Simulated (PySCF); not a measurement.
## Electronic structure of C4H9O2PSi (SMILES COC(=O)/P=C(\C)[SiH3]) in real space

```yaml
atoms:
  - { symbol: C, position_ang: [3.5645, 0.0712, -0.2546] }
  - { symbol: O, position_ang: [2.2878, 0.6808, -0.4144] }
  - { symbol: C, position_ang: [1.2780, -0.1151, -0.7594] }
  - { symbol: O, position_ang: [1.3640, -1.2998, -0.9453] }
  - { symbol: P, position_ang: [-0.2198, 0.9689, -0.9904] }
  - { symbol: C, position_ang: [-1.3916, 0.2099, -0.0461] }
  - { symbol: C, position_ang: [-1.2282, -1.0114, 0.7949] }
  - { symbol: Si, position_ang: [-3.0957, 1.0360, 0.0209] }
  - { symbol: H, position_ang: [4.2701, 0.8788, -0.0798] }
  - { symbol: H, position_ang: [3.8271, -0.4868, -1.1553] }
  - { symbol: H, position_ang: [3.5491, -0.6145, 0.5948] }
  - { symbol: H, position_ang: [-2.0246, -1.7194, 0.5632] }
  - { symbol: H, position_ang: [-0.2739, -1.5106, 0.6522] }
  - { symbol: H, position_ang: [-1.3339, -0.7452, 1.8485] }
  - { symbol: H, position_ang: [-3.3662, 1.4358, 1.4068] }
  - { symbol: H, position_ang: [-3.1126, 2.1895, -0.8724] }
  - { symbol: H, position_ang: [-4.1011, 0.0437, -0.3736] }
```

Geometry: GFN2-xTB.

The calculation used PBE0/pcSseg-1, SCF density, gas phase, non-relativistic in PySCF 2.14.0.

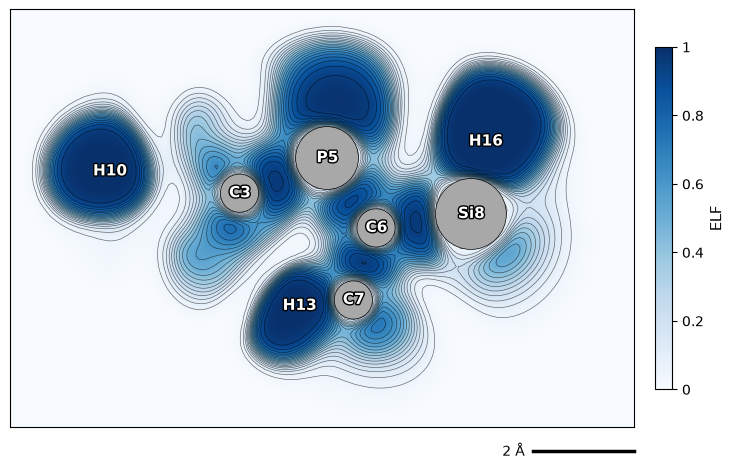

Figure 1. Electron localisation function on the plane of atoms P5, C6 and C7. Grey discs cover the atomic cores.

### What does the map show?

- The section cuts through C, P, Si and H sites.
- C–C (1.49 Å): the ELF peaks at about 0.95 between the atoms, as expected for a covalent bond.
- C–P (1.69 Å): the ELF peaks at about 0.90 between the atoms: localised, covalent bonding.
- C–Si (1.89 Å): the ELF peaks at about 0.95 between the atoms: a shared electron pair.
- C–H (1.09 Å): the ELF climbs to about 1 towards the hydrogen, as it does in any bond to H: an ordinary covalent bond to hydrogen.
- C–P (1.86 Å): the ELF peaks at about 0.95 between the atoms: a covalent bond.
- The ELF also peaks beside P5, away from the bonds: lone-pair regions.

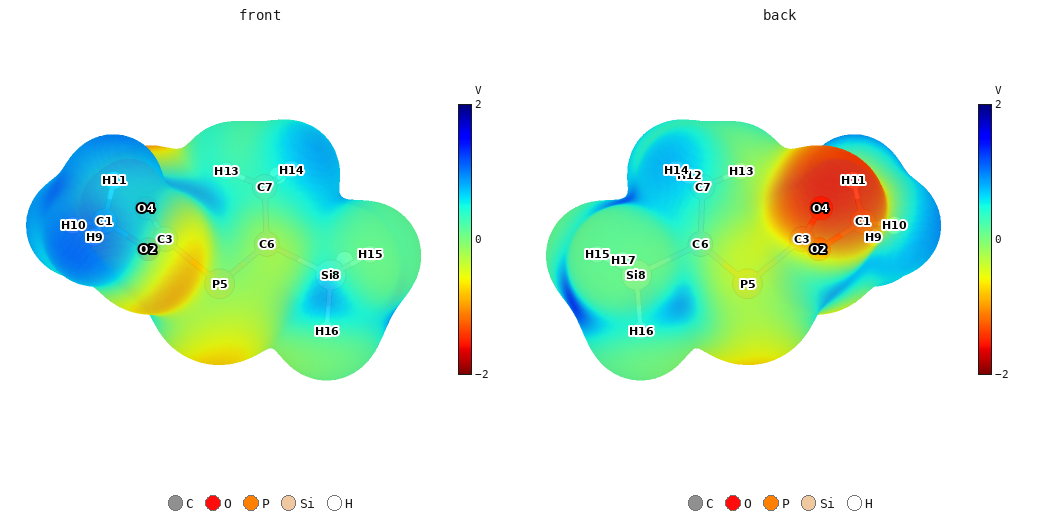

Figure 2. The molecular electrostatic potential painted on the density surface at 0.002 e/bohr³, seen from the front and from behind; the colour scale runs from red (negative) to blue (positive).

### Where is the surface potential most negative and most positive?

The most negative region (about −1.5 V) lies over O4, the most positive (about +1.1 V) over C1, Si8 and H9. O4 is a likely acceptor of a hydrogen bond.

Timing: the PBE0/pcSseg-1 NMR shielding run behind this (17 atoms in its input) needed 74 s (wall time) on one thread of Intel Xeon Platinum 8259CL, with a peak memory of 0.85 GiB. The host was shared, so the time is rough.
